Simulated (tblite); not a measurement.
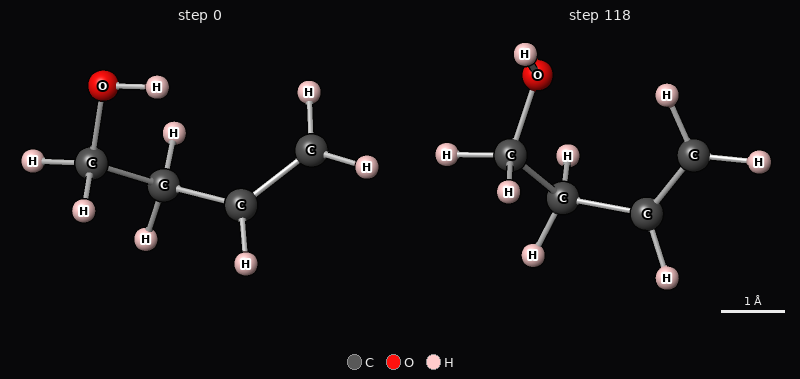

The structure of C$_{4}$H$_{8}$O (charge +1, multiplicity 2) before (left) and after (right) a relaxation, at one scale.

Style: ball-and-stick. Shown from a free direction.

These are results of GFN2-xTB geometry optimisation, gas phase (tblite 0.8.0), not measurements. 

### What changed between the two?

After 118 geometry steps the energy has fallen by 0.469 eV. An H atom moves most after the best rigid fit: 1.28 Å. By element the largest moves are H 1.28 Å, O 0.69 Å, C 0.40 Å. Some distances before and after: C–C 1.434 → 1.325 Å, C–O 1.407 → 1.376 Å, C–H 1.100 → 1.087 Å, C–C 1.489 → 1.497 Å. Bond angles that change, for instance: C–O–H 107.1° → 113.2°, C–C–H 109.5° → 103.6°, C–C–C 111.7° → 106.6°. Among other motions, groups turn about C–O by about 95°, C–C by about 50°. Cost: 0.36 s on 1 thread of Arm Neoverse V2 (shared host).
